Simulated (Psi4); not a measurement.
# MP2/pcseg-2 (density fitting, density fitting for correlation, sweep point 10) run of C3H2O (propiolaldehyde)

What is the vertical singlet–triplet gap of C3H2O (propiolaldehyde) at MP2/pcseg-2 (density fitting, density fitting for correlation, sweep point 10)? Input form: a Python script.

The calculation is run with Psi4 1.11.

## Step 1: The system as given

C3H2O has 6 atoms, charge 0, and is taken as a singlet. SMILES: `C#CC=O`. The coordinates come from a PBE0-D4/def2-TZVP relaxation.

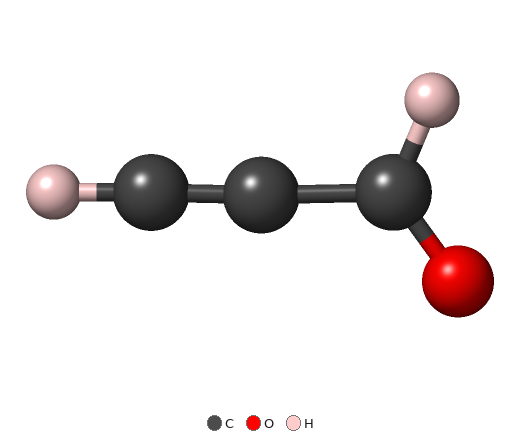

The structure, seen from a chosen angle (carbon dark grey, oxygen red, hydrogen pink).

## Step 2: The energy at MP2/pcseg-2 (density fitting, density fitting for correlation, sweep point 10)

The input, run.py:

```python
import psi4

psi4.set_memory(1600000000)
psi4.set_num_threads(1)
psi4.core.set_output_file('psi4.out', False)

mol = psi4.geometry("""
0 1
C     -0.362100     1.068300    -1.031800
C     -0.096200     0.205600    -0.238600
C      0.272800    -0.794900     0.734400
O     -0.319100    -1.829900     0.889400
H     -0.613300     1.822400    -1.741500
H      1.160000    -0.535700     1.342000
symmetry c1
""")

psi4.set_options({
    'basis': 'pcseg-2',
    'puream': True,
    'scf_type': 'df',
    'num_frozen_docc': 4,
})

e_tot, wfn = psi4.energy('mp2', molecule=mol, return_wfn=True)
print(f'mp2 energy: {e_tot:.10f} Eh')
```

Started as:

```console
$ python run.py
```

psi4.out:

```text
[...]
  Running in c1 symmetry.
[...]
  Nuclear repulsion =   89.271270824397206
[...]
  Multiplicity = 1
[...]
  Nalpha       = 14
  Nbeta        = 14
[...]
    Number of basis functions: 148
[...]
   @DF-RHF iter   1:  -189.51322179912128   -1.09931e+00   3.06912e-03 ADIIS/DIIS
[...]
   @DF-RHF iter  13:  -189.60647779631037   -8.60041e-11   6.91625e-09 DIIS
[...]
    Orbital Energies [Eh]
    ---------------------
    Doubly Occupied:
       1A    -20.572992     2A    -11.364038     3A    -11.269626
       4A    -11.256608     5A     -1.419585     6A     -1.073913
       7A     -0.919606     8A     -0.760389     9A     -0.717975
      10A     -0.670235    11A     -0.567704    12A     -0.465857
      13A     -0.434182    14A     -0.428260
[...]
  @DF-RHF Final Energy:  -189.60647779631037
   => Energetics <=
    Nuclear Repulsion Energy =             89.2712708243972060
    One-Electron Energy =                -433.9135603310359102
    Two-Electron Energy =                 155.0358117103283178
    Total Energy =                       -189.6064777963103722
[...]
 Multipole Moments:
 ------------------------------------------------------------------------------------
     Multipole            Electronic (a.u.)      Nuclear  (a.u.)        Total (a.u.)
 ------------------------------------------------------------------------------------
 L = 1.  Multiply by 2.5417464519 to convert [e a0] to [Debye]
 Dipole X            :         -0.2654862            0.7469126            0.4814264
 Dipole Y            :         -0.8097181            1.9709284            1.1612103
 Dipole Z            :          0.2939101           -0.6274852           -0.3335751
 Magnitude           :                                                    1.3005587
[...]
```

The script printed:

```text
mp2 energy: -190.2772455500 Eh
```

Wall time 2.4 s (1 thread of Intel Xeon Platinum 8488C (Sapphire Rapids), shared host); peak memory 0.26 GiB.

## Step 3: The triplet at the same level

The input, calc.py:

```python
import psi4

psi4.set_memory(1600000000)
psi4.set_num_threads(1)
psi4.core.set_output_file('c3h2o.out', False)

m = psi4.geometry("""
0 3
C     -0.362100     1.068300    -1.031800
C     -0.096200     0.205600    -0.238600
C      0.272800    -0.794900     0.734400
O     -0.319100    -1.829900     0.889400
H     -0.613300     1.822400    -1.741500
H      1.160000    -0.535700     1.342000
units angstrom
symmetry c1
""")

psi4.set_options({
    'basis': 'pcseg-2',
    'reference': 'uhf',
    'puream': True,
    'scf_type': 'df',
    'num_frozen_docc': 4,
    'maxiter': 100,
})

E = psi4.energy("mp2")
print('E =', round(E, 9))
```

Started as:

```console
$ python calc.py
```

c3h2o.out:

```text
[...]
  Running in c1 symmetry.
[...]
  Nuclear repulsion =   89.271270824397206
[...]
  Multiplicity = 3
[...]
  Nalpha       = 15
  Nbeta        = 13
[...]
    Number of basis functions: 148
[...]
   @DF-UHF iter   1:  -189.36199848683404   -9.48083e-01   2.85171e-03 DIIS/ADIIS
[...]
   @DF-UHF iter  22:  -189.52095800404544   -6.93490e-12   5.47613e-09 DIIS
[...]
   @S^2 Observed:                2.132464049E+00
[...]
    Orbital Energies [Eh]
    ---------------------
    Alpha Occupied:
       1A    -20.679576     2A    -11.310660     3A    -11.241010
       4A    -11.237172     5A     -1.547161     6A     -1.058886
       7A     -0.948416     8A     -0.814098     9A     -0.753586
      10A     -0.723803    11A     -0.711356    12A     -0.573996
      13A     -0.463864    14A     -0.416594    15A     -0.306620
    Alpha Virtual:
      16A      0.104589    17A      0.115247    18A      0.156067
      19A      0.198959    20A      0.204243    21A      0.211639
      22A      0.261610    23A      0.286743    24A      0.312157
      25A      0.313786    26A      0.346152    27A      0.389042
[...]
  @DF-UHF Final Energy:  -189.52095800404544
   => Energetics <=
    Nuclear Repulsion Energy =             89.2712708243972060
    One-Electron Energy =                -433.6143632263551240
    Two-Electron Energy =                 154.8221343979124640
    Total Energy =                       -189.5209580040454398
  UHF NO Occupations:
  HONO-2 :   13  A 1.9573816
  HONO-1 :   14  A 1.0000000
[...]
 Multipole Moments:
 ------------------------------------------------------------------------------------
     Multipole            Electronic (a.u.)      Nuclear  (a.u.)        Total (a.u.)
 ------------------------------------------------------------------------------------
 L = 1.  Multiply by 2.5417464519 to convert [e a0] to [Debye]
 Dipole X            :         -0.4637268            0.7469126            0.2831858
 Dipole Y            :         -1.7267933            1.9709284            0.2441351
 Dipole Z            :          0.7165945           -0.6274852            0.0891094
 Magnitude           :                                                    0.3843652
[...]
```

Standard output:

```text
E = -190.122215814
```

Run time: 3.6 s. Hardware: 1 thread of Intel Xeon Platinum 8488C (Sapphire Rapids), shared host; peak memory 0.26 GiB.

## Step 4: Results

At MP2/pcseg-2 (density fitting, density fitting for correlation, sweep point 10), 4 core orbitals frozen:

```
                                                           quantity          value
                                              singlet: total energy  -190.27725 Eh
                       singlet: HOMO energy (Hartree–Fock orbitals)      -11.65 eV
                       singlet: LUMO energy (Hartree–Fock orbitals)        1.76 eV
                     singlet: HOMO–LUMO gap (Hartree–Fock orbitals)       13.41 eV
               singlet: correlation energy (4 core orbitals frozen)     -670.8 mEh
                                              triplet: total energy  -190.12222 Eh
triplet: HOMO energy (Hartree–Fock orbitals) (highest over α and β)       -8.34 eV
 triplet: LUMO energy (Hartree–Fock orbitals) (lowest over α and β)        0.99 eV
               triplet: correlation energy (4 core orbitals frozen)     -601.3 mEh
                         triplet: ⟨S²⟩ of the reference determinant          2.132
                   vertical energy of the triplet above the singlet       4.219 eV
```

What this shows: At this shape the triplet lies 4.22 eV (97 kcal/mol) above the singlet. ⟨S²⟩ (triplet) is 2.13 where a pure triplet has 2.00: the reference is spin-contaminated.
